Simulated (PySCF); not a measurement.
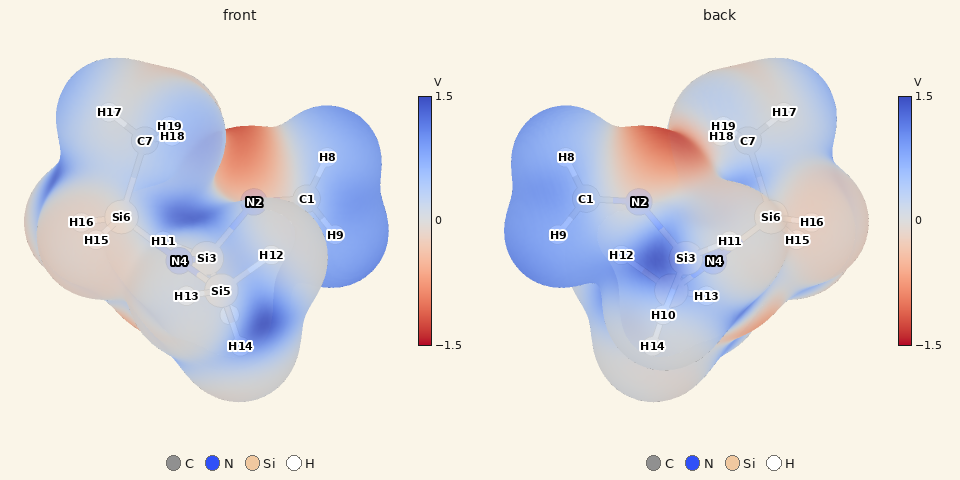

*C2H12N2Si3 (SMILES C=N[SiH2]N([SiH3])[SiH2]C). The electrostatic potential painted on the density surface at 0.002 e/bohr³, seen from the front and from behind; the colour scale runs from red (negative) to blue (positive).*

Geometry: GFN2-xTB.

All numbers below come from CAM-B3LYP/def2-SVPD, SCF density, gas phase (PySCF 2.14.0).

```xyz
19

C     2.9096    0.4270    0.5760
N     1.7969    0.8478    0.2037
Si    0.8862    0.6635   -1.2526
N    -0.4839   -0.3320   -0.8388
Si   -0.2242   -2.0429   -0.6825
Si   -1.8945    0.4440   -0.1556
C    -1.6093    0.8992    1.6620
H     3.2434    0.6267    1.5931
H     3.6092   -0.1341   -0.0516
H     1.5486    0.0119   -2.3865
H     0.4612    2.0232   -1.5575
H     0.6164   -2.3529    0.4842
H    -1.5335   -2.6734   -0.5390
H     0.4527   -2.5059   -1.8968
H    -3.0054   -0.5023   -0.3008
H    -2.1484    1.6357   -0.9724
H    -2.4312    1.4854    2.0618
H    -1.5067    0.0090    2.2775
H    -0.6969    1.4793    1.7681
```

### Where is the surface potential most negative and most positive?

The most negative region (about −1.1 V, or −25 kcal/mol for a unit charge) lies over N2, the most positive (about +1.3 V, or +30 kcal/mol for a unit charge) over Si3 and Si5. N2 is a likely acceptor of a hydrogen bond.

### What dipole moment does the calculation give?

Its dipole moment is 1.54 D.

The TDDFT CAM-B3LYP/def2-SVPD run behind this (19 atoms in its input) took 89 s on one thread of Arm Neoverse V1, with a peak memory of 1.2 GiB. The host was shared, so the time is rough.
